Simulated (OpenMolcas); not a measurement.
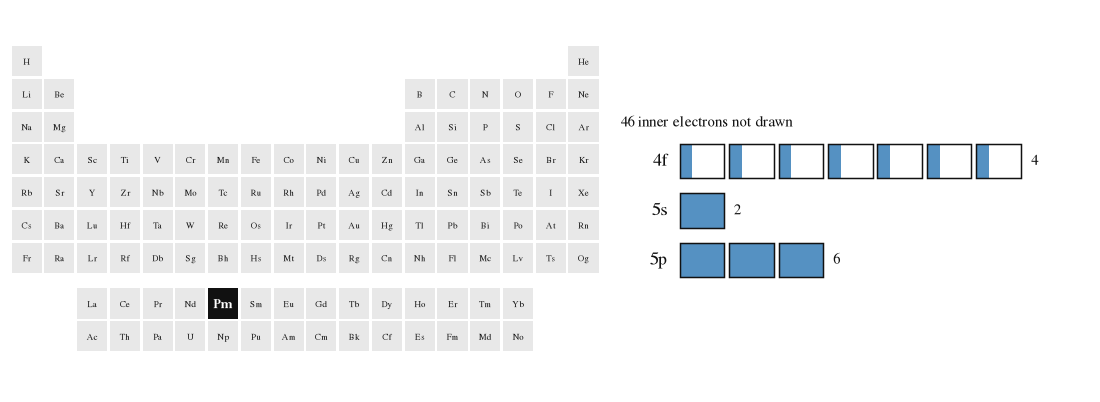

Left, the place of promethium in the periodic table; right, the outer shells of the leading configuration of the lowest level: a box for each of the 2l + 1 orbitals, shaded by the share of the shell that is filled, with the electron count at the right.

**Pm³⁺ complex: multiconfigurational calculation (part 1 of 2)**

Pm³⁺ with 6 ligands (F; trigonal prism, 2.33 Å), neutralised by 6 outer point charges of +0.5 e, whose field is part of the energies. Computed at this level: state-averaged CASSCF, active space 4 electrons in the shell 4f, basis ANO-RCC-VTZP on the metal and ANO-RCC-VDZP on the ligands, DKH2 scalar Hamiltonian, spin-orbit coupling by RASSI with atomic mean-field integrals (OpenMolcas).

**Summary**

```tsv
quantity	value
outcome	converged
energy of the lowest spin-free term	−10610.66405 hartree
energy of the lowest spin-orbit level	−10610.68337 hartree
largest spread among components of a term	0.3 cm⁻¹
hardware	1 thread of Arm Neoverse V1, 24 GiB of memory available, shared host
wall time	4.3 min
peak memory	0.65 GiB
```

**Remarks**

Without dynamic correlation the splittings between terms come out too large, often by 20 to 50 %. Limits: high states of lower spin left out of the spin-orbit mixing; distances are set from ionic radii, not optimised; spin-free states above about 39,000 cm⁻¹ are left out of the spin-orbit step.

**The input**
```
&GATEWAY
Coord
7

Pm 0.0 0.0 0.0
F 1.861506 0.000000 1.401319
F -0.930753 1.612111 1.401319
F -0.930753 -1.612111 1.401319
F 1.861506 0.000000 -1.401319
F -0.930753 1.612111 -1.401319
F -0.930753 -1.612111 -1.401319
Basis=Pm.ANO-RCC-VTZP,F.ANO-RCC-VDZP
Group=NoSym
NoMove
AngMom=0.0 0.0 0.0
AMFI
RICD
XField
6 Angstrom 0
4.418081 0.000000 3.325877 0.500000
-2.209041 3.826169 3.325878 0.500000
-2.209041 -3.826169 3.325878 0.500000
4.418081 0.000000 -3.325877 0.500000
-2.209041 3.826169 -3.325878 0.500000
-2.209041 -3.826169 -3.325878 0.500000
&SEWARD
&RASSCF
FileOrb=start.orb
Symmetry=1
Spin=5
nActEl=4 0 0
Inactive=57
Ras2=7
CIRoot=35 35 1
SDav=35
CIMx=300
Iter=150 100
PrWF=0.3
OrbListing=Nothing
MaxOrb=0
LevShft=1.0
>>> COPY $Project.JobIph JOB001
&RASSCF
FileOrb=start.orb
Symmetry=1
Spin=3
nActEl=4 0 0
Inactive=57
Ras2=7
CIRoot=162 162 1
SDav=210
CIMx=300
Iter=150 100
PrWF=0.3
OrbListing=Nothing
MaxOrb=0
CIOnly
LevShft=1.0
>>> COPY $Project.JobIph JOB002
&RASSCF
FileOrb=start.orb
Symmetry=1
Spin=1
nActEl=4 0 0
Inactive=57
Ras2=7
CIRoot=162 162 1
SDav=196
CIMx=300
Iter=150 100
PrWF=0.3
OrbListing=Nothing
MaxOrb=0
CIOnly
LevShft=1.0
>>> COPY $Project.JobIph JOB003
&RASSI
NrOfJobIphs=3 33 106 31
1 2 3 4 5 6 7 8 9 10 11 12 13 14 15 16 17 18 19 20 21 22 23 24 25 26 27
28 29 30 31 32 33
1 2 3 4 5 6 7 8 9 10 11 12 13 14 15 16 17 18 19 20 21 22 23 24 25 26 27
28 29 30 31 32 33 34 35 36 37 38 39 40 41 42 43 44 45 46 47 48 49 50 51
52 53 54 55 56 57 58 59 60 61 62 63 64 65 66 67 68 69 70 71 72 73 74 75
76 77 78 79 80 81 82 83 84 85 86 87 88 89 90 91 92 93 94 95 96 97 98 99
100 101 102 103 104 105 106
1 2 3 4 5 6 7 8 9 10 11 12 13 14 15 16 17 18 19 20 21 22 23 24 25 26 27
28 29 30 31
IphNames
JOB001
JOB002
JOB003
EJob
SpinOrbit
DIPRint=1.0
SOCoupling=1000.0
Subsets=2
Property=9
'ANGMOM' 1 'ANGMOM' 2 'ANGMOM' 3 'MLTPL  1' 1 'MLTPL  1' 2 'MLTPL  1' 3
'AMFI' 1 'AMFI' 2 'AMFI' 3
SOProperty=3
'ANGMOM' 1 'ANGMOM' 2 'ANGMOM' 3
```

The file start.orb holds starting orbitals from an earlier step. A driver script formed the levels outside the program, from RASSI's spin-orbit matrix and the active-space energies, averaged over the components of each term or state.

Command:
```bash
OMP_NUM_THREADS=1 MOLCAS_MEM=2457 MOLCAS_PROJECT=a pymolcas a.inp > a.log  # once for each step of the input, in one work folder
```

**Output (extracts)**
```
--- SEWARD ---
Basis set label: PM.ANO-RCC...8S7P5D3F2G1H.

      Electronic valence basis set:
      ------------------
      Associated Effective Charge  61.000000 au
      Associated Actual Charge     61.000000 au
      Nuclear Model: Point charge

      Shell  nPrim  nBasis  Cartesian Spherical Contaminant
         s      25       8        X
         p      22       7        X
         d      15       5                 X
         f      11       3                 X
         g       4       2                 X
         h       2       1                 X
                  Relativistic Douglas-Kroll-Hess integrals:
                    - DKH order of Hamiltonian: 2
                    - DKH order of Properties : 0
                  Atomic mean-field integrals
--- RASSCF ---
Wave function specifications:
      -----------------------------

      Number of closed shell electrons         114
      Number of electrons in active shells       4
      Max number of holes in RAS1 space          0
      Max nr of electrons in RAS3 space          0
      Number of inactive orbitals               57
      Number of active orbitals                  7
      Number of secondary orbitals             124
      Spin quantum number                      2.0
      State symmetry                             1
Orbital specifications:
      -----------------------

      Symmetry species                           1
                                                 a
      Frozen orbitals                            0
      Inactive orbitals                         57
      Active orbitals                            7
      RAS1 orbitals                              0
      RAS2 orbitals                              7
      RAS3 orbitals                              0
      Secondary orbitals                       124
      Deleted orbitals                           0
      Number of basis functions                188
      Number of CSFs                            35
      Number of root(s) required                35
      Iter CI   SX   CI       RASSCF       Energy    max ROT     max BLB   max BLB  Level Ln srch  Step   QN
          iter iter root      energy       change     param      element    value   shift minimum  type update
 Nr of preliminary CI iterations:   1
      Total energies have been shifted. Add               -10000.00 au
        1   1   11    0  -609.64404775    0.00E+00  -5.47E-02   46 164 1 -3.30E-01*  0.90   0.00    SX    NO
        2   1   13    0  -610.49877166   -8.55E-01*  1.81E-02   30  68 1  6.47E-02*  0.90   0.00    SX    NO
        3   1   12    0  -610.57277382   -7.40E-02*  9.45E-03   54 180 1  4.18E-02*  0.91   0.00    SX    NO
        4   1   12    0  -610.58745777   -1.47E-02*  5.33E-03   30  68 1  1.97E-02*  0.94   0.00    SX    NO
        5   1   11    0  -610.59195748   -4.50E-03*  6.49E-03   30  68 1  1.17E-02*  0.94   2.31    LS   YES
        6   1   10    0  -610.59409553   -2.14E-03*  1.76E-03   22  68 1  1.03E-02*  0.95   1.07    QN   YES
        7   1   10    0  -610.59444650   -3.51E-04* -9.10E-04   26  88 1 -3.35E-03*  0.96   1.13    QN   YES
        8   1    9    0  -610.59454931   -1.03E-04* -5.37E-04   15 131 1  1.21E-03*  0.95   1.59    LS   YES
        9   1    9    0  -610.59456592   -1.66E-05*  2.35E-04   22  68 1 -1.05E-03*  0.95   1.01    QN   YES
       10   1    9    0  -610.59458049   -1.46E-05*  2.27E-04   54 180 1  5.90E-04*  0.95   1.97    LS   YES
       11   1    9    0  -610.59458513   -4.64E-06* -1.23E-04   39 153 1  6.75E-04*  0.95   1.00    QN   YES
       12   1    8    0  -610.59458858   -3.45E-06* -8.98E-05   26  88 1  2.33E-04*  0.95   1.73    LS   YES
       13   1    8    0  -610.59458932   -7.40E-07* -4.37E-05   54 180 1 -3.30E-04*  0.95   1.00    QN   YES
       14   1    7    0  -610.59458979   -4.63E-07* -3.30E-05   54 180 1 -1.25E-04*  0.95   1.75    LS   YES
       15   1    7    0  -610.59458990   -1.12E-07*  1.93E-05   22  68 1 -7.23E-05   0.95   1.08    QN   YES
       16   1    6    0  -610.59458995   -5.28E-08* -1.13E-05   23  69 1 -2.55E-05   0.95   1.57    QN   YES
       17   1    6    0  -610.59458997   -1.67E-08* -3.89E-06   27  89 1 -1.19E-05   0.95   1.18    QN   YES
       18   1    5    0  -610.59458997   -2.09E-09   2.44E-06   22  68 1  4.57E-06   0.95   1.56    QN   YES
      Convergence after 18 iterations
       19   1    5    0  -610.59458997   -6.37E-10   2.44E-06   27 134 1 -1.80E-06   0.95   1.56    QN   YES
      Natural orbitals and occupation numbers for root  1
      sym 1:   0.839409   0.839408   0.705896   0.211546   0.753710   0.325015   0.325015
      Natural orbitals and occupation numbers for root  2
      sym 1:   0.752412   0.676352   0.959369   0.615295   0.384705   0.247588   0.364280
      Natural orbitals and occupation numbers for root  3
      sym 1:   0.801890   0.441515   0.559269   0.198110   0.970163   0.558485   0.470568
::    RASSCF root number  1 Total energy: -10610.66404874
::    RASSCF root number  2 Total energy: -10610.66375299
::    RASSCF root number  3 Total energy: -10610.66375299
::    RASSCF root number  4 Total energy: -10610.66306678
::    RASSCF root number  5 Total energy: -10610.66306678
::    RASSCF root number  6 Total energy: -10610.66284039
::    RASSCF root number  7 Total energy: -10610.66283699
::    RASSCF root number  8 Total energy: -10610.66278636
::    RASSCF root number  9 Total energy: -10610.66278636
::    RASSCF root number 10 Total energy: -10610.66255612
::    RASSCF root number 11 Total energy: -10610.66231688
::    RASSCF root number 12 Total energy: -10610.66231570
::    RASSCF root number 13 Total energy: -10610.66231570
::    RASSCF root number 14 Total energy: -10610.59545672
::    RASSCF root number 15 Total energy: -10610.59532738
::    RASSCF root number 16 Total energy: -10610.59465293
::    RASSCF root number 17 Total energy: -10610.59464381
::    RASSCF root number 18 Total energy: -10610.59458424
::    RASSCF root number 19 Total energy: -10610.59458424
::    RASSCF root number 20 Total energy: -10610.59383076
::    RASSCF root number 21 Total energy: -10610.59383076
::    RASSCF root number 22 Total energy: -10610.55670552
::    RASSCF root number 23 Total energy: -10610.55653010
::    RASSCF root number 24 Total energy: -10610.55576026
::    RASSCF root number 25 Total energy: -10610.55576026
::    RASSCF root number 26 Total energy: -10610.55509753
::    RASSCF root number 27 Total energy: -10610.55509753
::    RASSCF root number 28 Total energy: -10610.55488943
::    RASSCF root number 29 Total energy: -10610.55484748
::    RASSCF root number 30 Total energy: -10610.55484748
--- RASSCF ---
Wave function specifications:
      -----------------------------

      Number of closed shell electrons         114
      Number of electrons in active shells       4
      Max number of holes in RAS1 space          0
      Max nr of electrons in RAS3 space          0
      Number of inactive orbitals               57
      Number of active orbitals                  7
      Number of secondary orbitals             124
      Spin quantum number                      1.0
      State symmetry                             1
Orbital specifications:
      -----------------------

      Symmetry species                           1
                                                 a
      Frozen orbitals                            0
      Inactive orbitals                         57
      Active orbitals                            7
      RAS1 orbitals                              0
      RAS2 orbitals                              7
      RAS3 orbitals                              0
      Secondary orbitals                       124
      Deleted orbitals                           0
      Number of basis functions                188
      Number of CSFs                           210
      Number of root(s) required               162
      Iter CI   SX   CI       RASSCF       Energy    max ROT     max BLB   max BLB  Level Ln srch  Step   QN
          iter iter root      energy       change     param      element    value   shift minimum  type update
 Nr of preliminary CI iterations:   1
        1   1    0    0-10610.50156698    0.00E+00   0.00E+00   62  74 1 -7.17E-03*  0.00   0.00    SX    NO
      Natural orbitals and occupation numbers for root  1
      sym 1:   0.609161   0.604675   0.600855   0.501318   0.604675   0.539658   0.539658
      Natural orbitals and occupation numbers for root  2
      sym 1:   0.606475   0.604912   0.604408   0.500616   0.604912   0.539338   0.539338
      Natural orbitals and occupation numbers for root  3
      sym 1:   0.591707   0.580313   0.583161   0.551880   0.579483   0.557939   0.555518
::    RASSCF root number  1 Total energy: -10610.58162277
::    RASSCF root number  2 Total energy: -10610.58161909
::    RASSCF root number  3 Total energy: -10610.58160249
::    RASSCF root number  4 Total energy: -10610.58160249
::    RASSCF root number  5 Total energy: -10610.58150296
::    RASSCF root number  6 Total energy: -10610.58150296
::    RASSCF root number  7 Total energy: -10610.58142486
::    RASSCF root number  8 Total energy: -10610.58135148
::    RASSCF root number  9 Total energy: -10610.58131532
::    RASSCF root number 10 Total energy: -10610.58131532
::    RASSCF root number 11 Total energy: -10610.58127906
::    RASSCF root number 12 Total energy: -10610.58127906
::    RASSCF root number 13 Total energy: -10610.58120712
::    RASSCF root number 14 Total energy: -10610.58120712
::    RASSCF root number 15 Total energy: -10610.58118859
::    RASSCF root number 16 Total energy: -10610.55989247
::    RASSCF root number 17 Total energy: -10610.55958145
::    RASSCF root number 18 Total energy: -10610.55958145
::    RASSCF root number 19 Total energy: -10610.55879952
::    RASSCF root number 20 Total energy: -10610.55879952
::    RASSCF root number 21 Total energy: -10610.55867920
::    RASSCF root number 22 Total energy: -10610.55867920
::    RASSCF root number 23 Total energy: -10610.55800042
::    RASSCF root number 24 Total energy: -10610.55792852
::    RASSCF root number 25 Total energy: -10610.55775123
::    RASSCF root number 26 Total energy: -10610.55775123
::    RASSCF root number 27 Total energy: -10610.55129046
::    RASSCF root number 28 Total energy: -10610.55081779
::    RASSCF root number 29 Total energy: -10610.55081779
::    RASSCF root number 30 Total energy: -10610.54998614
--- RASSCF ---
Wave function specifications:
      -----------------------------

      Number of closed shell electrons         114
      Number of electrons in active shells       4
      Max number of holes in RAS1 space          0
      Max nr of electrons in RAS3 space          0
      Number of inactive orbitals               57
      Number of active orbitals                  7
      Number of secondary orbitals             124
      Spin quantum number                      0.0
      State symmetry                             1
Orbital specifications:
      -----------------------

      Symmetry species                           1
                                                 a
      Frozen orbitals                            0
      Inactive orbitals                         57
      Active orbitals                            7
      RAS1 orbitals                              0
      RAS2 orbitals                              7
      RAS3 orbitals                              0
      Secondary orbitals                       124
      Deleted orbitals                           0
      Number of basis functions                188
      Number of CSFs                           196
      Number of root(s) required               162
      Iter CI   SX   CI       RASSCF       Energy    max ROT     max BLB   max BLB  Level Ln srch  Step   QN
          iter iter root      energy       change     param      element    value   shift minimum  type update
 Nr of preliminary CI iterations:   1
        1   1    0    0-10610.43261311    0.00E+00   0.00E+00   63  75 1 -1.20E-02*  0.00   0.00    SX    NO
      Natural orbitals and occupation numbers for root  1
      sym 1:   0.790331   0.653067   0.782489   0.133348   0.653067   0.493860   0.493838
      Natural orbitals and occupation numbers for root  2
      sym 1:   0.790331   0.653067   0.782489   0.133348   0.653067   0.493838   0.493860
      Natural orbitals and occupation numbers for root  3
      sym 1:   0.700858   0.195326   0.683055   0.889484   0.191324   0.670003   0.669951
::    RASSCF root number  1 Total energy: -10610.53266778
::    RASSCF root number  2 Total energy: -10610.53266778
::    RASSCF root number  3 Total energy: -10610.53169148
::    RASSCF root number  4 Total energy: -10610.53169148
::    RASSCF root number  5 Total energy: -10610.53159713
::    RASSCF root number  6 Total energy: -10610.53159713
::    RASSCF root number  7 Total energy: -10610.53159582
::    RASSCF root number  8 Total energy: -10610.53159582
::    RASSCF root number  9 Total energy: -10610.53152463
::    RASSCF root number 10 Total energy: -10610.53152178
::    RASSCF root number 11 Total energy: -10610.53148745
::    RASSCF root number 12 Total energy: -10610.53134888
::    RASSCF root number 13 Total energy: -10610.53116081
::    RASSCF root number 14 Total energy: -10610.53116081
::    RASSCF root number 15 Total energy: -10610.53095894
::    RASSCF root number 16 Total energy: -10610.53095894
::    RASSCF root number 17 Total energy: -10610.53088114
::    RASSCF root number 18 Total energy: -10610.51689686
::    RASSCF root number 19 Total energy: -10610.51680193
::    RASSCF root number 20 Total energy: -10610.51680193
::    RASSCF root number 21 Total energy: -10610.51647463
::    RASSCF root number 22 Total energy: -10610.51647463
::    RASSCF root number 23 Total energy: -10610.50674449
::    RASSCF root number 24 Total energy: -10610.50624705
::    RASSCF root number 25 Total energy: -10610.50624705
::    RASSCF root number 26 Total energy: -10610.50538125
::    RASSCF root number 27 Total energy: -10610.50538125
::    RASSCF root number 28 Total energy: -10610.50483333
::    RASSCF root number 29 Total energy: -10610.50483333
::    RASSCF root number 30 Total energy: -10610.50367133
```

(Continued in part 2.)
